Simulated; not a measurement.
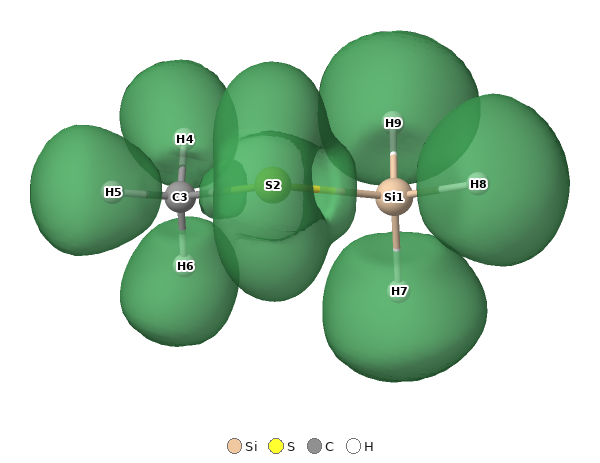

CH6SSi. Isosurface of the electron localisation function at 0.8 (green), seen from one side. Only the valence region is drawn (cores and ρ < 0.01 e/Å³ removed).

Geometry: PBE-D4/def2-TZVP.

Method: RKS PBE0-D4/def2-TZVP.

| atom | x (Å) | y (Å) | z (Å) |
| --- | --- | --- | --- |
| Si | -0.3726 | 0.8448 | -1.1721 |
| S | -0.4381 | 0.8047 | 0.9651 |
| C | 0.3596 | -0.8203 | 1.2470 |
| H | -0.2266 | -1.6298 | 0.7940 |
| H | 0.3927 | -0.9679 | 2.3333 |
| H | 1.3842 | -0.8325 | 0.8544 |
| H | 1.0361 | 0.8391 | -1.6819 |
| H | -1.0590 | 2.1042 | -1.5852 |
| H | -1.0761 | -0.3425 | -1.7546 |

Q: Where are the electrons localised?

A: The surface consists of one region between bonded C–S atoms (shared pairs), six regions around hydrogen nuclei and one region on S in which the atom's valence shell and bonds are merged.

Values along some short contacts:
C–S (1.83 Å): the ELF peaks at about 0.90 between the atoms (localised, covalent bonding). Si–S (2.14 Å): the ELF peaks at about 0.95 between the atoms (a covalent bond).

Timing: the PBE0-D4/def2-TZVP single point behind this (9 atoms in its input) took 1.6 s on 4 threads of Arm Neoverse N1. Command: `dft run in.yaml --threads 4 --pin off --events-out ev --progress --plain --max-ram 3916MiB`. The host was shared, so the time is rough. The program was a development build.
